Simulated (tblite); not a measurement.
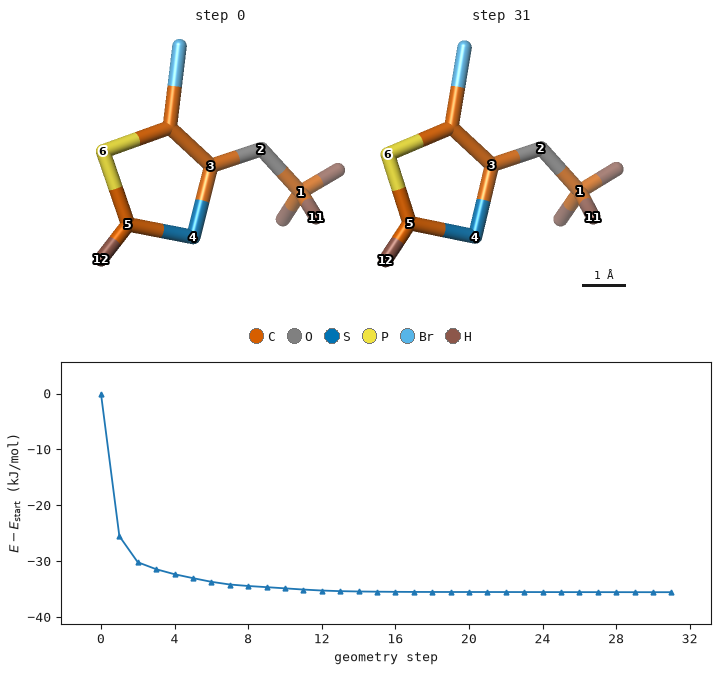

First and last geometry of a relaxation of C4H4BrOPS, with the history of the run. A stick model, seen at a tilt.

Level of theory: tblite, GFN2-xTB geometry optimisation, gas phase. 

### What do the curves and the structures tell?

It converged. Over 31 geometry steps the energy falls by 35.5 kJ/mol. The largest move after the best rigid fit is that of the P atom, 0.12 Å. By element the largest moves are P 0.12 Å, Br 0.11 Å, H 0.10 Å, C 0.05 Å, O 0.03 Å, S 0.03 Å. Near-neighbour distances that change, for instance: C–P 1.822 → 1.700 Å, C–P 1.827 → 1.774 Å, C–C 1.397 → 1.364 Å, Br–C 1.923 → 1.902 Å. Among the angles between lasting bonds that change: P–C–H 118.4° → 124.9°, P–C–Br 116.3° → 122.0°, S–C–H 121.2° → 115.8°.

Run time: the GFN2-xTB geometry optimisation behind this (12 atoms in its input) needed 0.31 s on one thread of Arm Neoverse V1, with a peak memory of 0.18 GiB. The host was shared with other jobs.
